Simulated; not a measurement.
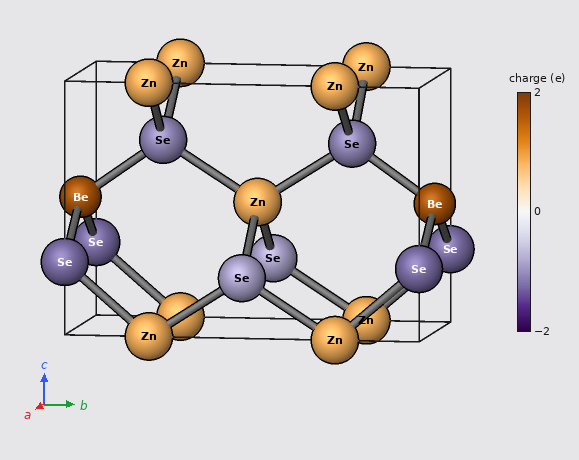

Ball-and-stick model, viewed slightly off an axis. The wireframe shows the simulation cell. The atoms of this BeZn₃Se₄ cell are coloured by their Bader charge.

The calculation used DFT r2SCAN, scalar-relativistic, plane waves, PAW, with wavefunction cutoff 500 eV, an 8×4×6 mesh of k-points, Gaussian smearing of 0.02 eV, no spin polarisation.

Interpret the colouring.

Most positive: Be; most negative: Se. Charges: about Be +1.6 e; Zn +0.8 e; Se -1.2 to -0.8 e.

The structure was taken from a structure type filled with these elements by a generator (whether the compound takes this form wasn't checked). Earlier steps of the study, as a rule a relaxation of our own, may have changed the cell and positions, so they can lie some per cent off the listed ones. It went into a calculation with the program.

Run time: the r2SCAN single point behind this (8 atoms in its input) took 3 min on 4 threads of Arm Neoverse V2, with a peak memory of 2.1 GiB. The host was shared, so the time is rough. The program was a development build.
